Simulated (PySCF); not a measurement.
**NbNH3O2F (SMILES [NH]=[Nb]([OH])([OH])[F]): levels of theory compared**

Aim: a comparison of 6 runs (HF/3-21G, r2SCAN/3-21G, B2PLYP/def2-SVP, BLYP/def2-SVP, B3LYP/def2-TZVP, CCSD(T)/def2-SVP) of NbNH3O2F. The job is set up through a Python script.

The calculation is run with PySCF 2.14.0.

## Step 1: Starting point

The species is NbNH3O2F (8 atoms), meant as a singlet with charge 0. SMILES: `[NH]=[Nb]([OH])([OH])[F]`. Geometry: relaxed at PBE0-D4/def2-TZVP. This is one conformer, not always the lowest.

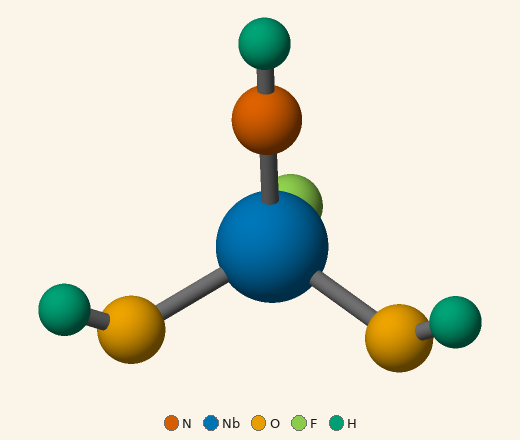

Viewed from a chosen angle; nitrogen orange, niobium blue, oxygen amber, fluorine green, hydrogen teal.

## Step 2: Energy and gradient at HF/3-21G (run 1)

input.py

```python
from pyscf import gto, scf

mol = gto.M(
    atom='''
N   -1.152300   0.534400   0.707700
Nb   0.194500   0.215900  -0.352000
O    1.763700   0.059100   0.699800
O   -0.125700  -1.418600  -1.257200
F    0.358600   1.632900  -1.580400
H   -1.940100   0.768900   1.291200
H    1.875800   0.153600   1.646000
H   -0.882400  -2.003500  -1.210900
''',
    basis='3-21g',
    spin=0,
    verbose=4,
    max_memory=1860,
)

mf = scf.RHF(mol)
mf.conv_tol = 1e-10
mf.kernel()
if not mf.converged:
    mf = mf.newton().run(mf.mo_coeff, mf.mo_occ)

e_final = mf.e_tot
print(f'total energy: {e_final:.8f} hartree')
grad = mf.nuc_grad_method().kernel()
mf.analyze()
```

The run is started by

```bash
$ OMP_NUM_THREADS=1 python input.py
```

The program printed:

```text
PySCF version 2.14.0

[... 92 lines left out ...]
MO #3   energy= -88.706733861872   occ= 2
[... 14 lines left out ...]
MO #18  energy= -8.73544444396939  occ= 2
[... 14 lines left out ...]
MO #33  energy= -0.534962742275274 occ= 2
[... 14 lines left out ...]
MO #48  energy= 0.290454634608289  occ= 0
[... 14 lines left out ...]
MO #63  energy= 1.48552552600316   occ= 0
[... 14 lines left out ...]
MO #78  energy= 3.86202556297611   occ= 0
[... 89 lines left out ...]
Dipole moment(X, Y, Z, Debye): -2.22405, -1.32610,  3.14909
```

Wall time 5.4 s (1 thread of Intel Xeon at 2.70GHz, shared host); peak memory 0.15 GiB.

## Step 3: Energy and gradient at r2SCAN/3-21G (run 2)

calc.py

```python
from pyscf import gto, dft

mol = gto.Mole()
mol.atom = [
    ('N', (-1.152300, 0.534400, 0.707700)),
    ('Nb', (0.194500, 0.215900, -0.352000)),
    ('O', (1.763700, 0.059100, 0.699800)),
    ('O', (-0.125700, -1.418600, -1.257200)),
    ('F', (0.358600, 1.632900, -1.580400)),
    ('H', (-1.940100, 0.768900, 1.291200)),
    ('H', (1.875800, 0.153600, 1.646000)),
    ('H', (-0.882400, -2.003500, -1.210900)),
]
mol.verbose = 4
mol.basis = '3-21g'
mol.charge = 0
mol.max_memory = 1860
mol.build()

calc0 = dft.RKS(mol)
calc0.xc = 'r2scan'
calc0.grids.level = 5
calc0.conv_tol = 1e-10
calc0.kernel()
if not calc0.converged:
    calc0 = calc0.newton().run(calc0.mo_coeff, calc0.mo_occ)

e_final = calc0.e_tot
print('E = %.10f Eh' % e_final)
grad = calc0.nuc_grad_method().kernel()
dip = calc0.dip_moment()
pop, q = calc0.mulliken_pop()
```

The run is started by

```bash
$ OMP_NUM_THREADS=1 python calc.py
```

The program printed:

```text
PySCF version 2.14.0

[... 83 lines left out ...]
converged SCF energy = -4042.97008242664
[... 13 lines left out ...]
Dipole moment(X, Y, Z, Debye): -1.84095, -1.31781,  2.77278
[... 87 lines left out ...]
charge of    7H =      0.40304
```

It took 47 s on 1 thread of Intel Xeon at 2.70GHz, shared host; peak memory 0.77 GiB.

Runs 3 to 5 aren't shown in full; the table further down has their settings and results.

## Step 4: The energy at CCSD(T)/def2-SVP (core potential) (run 6)

job.py

```python
from pyscf import gto, cc

mol = gto.M(
    atom='''
N     -1.152300     0.534400     0.707700
Nb     0.194500     0.215900    -0.352000
O      1.763700     0.059100     0.699800
O     -0.125700    -1.418600    -1.257200
F      0.358600     1.632900    -1.580400
H     -1.940100     0.768900     1.291200
H      1.875800     0.153600     1.646000
H     -0.882400    -2.003500    -1.210900
''',
    verbose=4,
    ecp={'Nb': 'def2-svp'},
    basis='def2-svp',
    max_memory=1860,
)

myscf = mol.RHF()
myscf.conv_tol = 1e-10
myscf.kernel()
if not myscf.converged:
    myscf = myscf.newton().run(myscf.mo_coeff, myscf.mo_occ)

mycc = cc.CCSD(myscf, frozen=4)
mycc.kernel()
e_t = mycc.ccsd_t()
etot = mycc.e_tot + e_t
print('E(%s) = %.9f' % ('CCSD(T)', etot))
myscf.analyze()
```

The run is started by

```bash
$ OMP_NUM_THREADS=1 python job.py
```

The program printed:

```text
PySCF version 2.14.0

[... 118 lines left out ...]
MO #7   energy= -1.82358300445047  occ= 2
[... 18 lines left out ...]
MO #26  energy= 0.0998107941674172 occ= 0
[... 18 lines left out ...]
MO #45  energy= 0.619125391721621  occ= 0
[... 18 lines left out ...]
MO #64  energy= 1.56197393033487   occ= 0
[... 18 lines left out ...]
MO #83  energy= 2.57814059017257   occ= 0
[... 18 lines left out ...]
MO #102 energy= 36.8091549339367   occ= 0
[... 113 lines left out ...]
Dipole moment(X, Y, Z, Debye): -1.55359, -1.40484,  2.56130
```

Run time: 1.9 min. Hardware: 1 thread of Intel Xeon at 2.70GHz, shared host; peak memory 0.92 GiB.

## Step 5: The series

```tsv
run	level	integration grid	task	energy (Eh)	dipole moment (D) of the reference	HOMO energy (eV)	LUMO energy (eV)	wall time
1	HF/3-21G	–	gradient	-4039.509048	4.08	-11.43	1.59	5.4 s
2	r2SCAN/3-21G	5	gradient	-4042.970082	3.58	-6.59	-1.20	47 s
3	B2PLYP/def2-SVP (core potential)	5	energy	-363.415804	3.25	-9.37	0.60	30 s
4	BLYP/def2-SVP (core potential)	5	gradient	-363.736920	2.98	-6.41	-1.25	45 s
5	B3LYP/def2-TZVP (core potential)	5	gradient	-364.203187	3.04	-7.97	-1.05	2.2 min
6	CCSD(T)/def2-SVP (core potential)	–	energy	-362.754254	3.31	-11.54	1.96	1.9 min
```

## Step 6: Outcome

| quantity | value |
| --- | --- |
| run 6: total energy | -362.75425 Eh |
| run 6: dipole moment (Hartree–Fock density) | 3.31 D |
| run 6: HOMO energy (Hartree–Fock orbitals) | -11.54 eV |
| run 6: LUMO energy (Hartree–Fock orbitals) | 1.96 eV |
| run 6: HOMO–LUMO gap (Hartree–Fock orbitals) | 13.50 eV |
| run 6: correlation energy (4 core orbitals frozen) | -1098.6 mEh |
| run 6: (T) correction | -40.93 mEh |
| run 6: T1 diagnostic | 0.021 |

In words: Over runs 1, 2, 3, 4, 5 the dipole moment (its size) runs from 2.98 D (BLYP/def2-SVP) to 4.08 D (HF/3-21G). The two ends differ in method and basis and core potential. Over runs 1, 2, 3, 4, 5 the HOMO–LUMO gap runs from 5.17 eV (BLYP/def2-SVP) to 13.02 eV (HF/3-21G). Totals of different functionals can't be ranked against each other. Some runs of one species differ in core potentials or relativity; totals across that change don't compare. In runs 1, 2 relativity is left out where basis or elements ask for it. All runs together took 6.2 min, the longest 2.2 min.
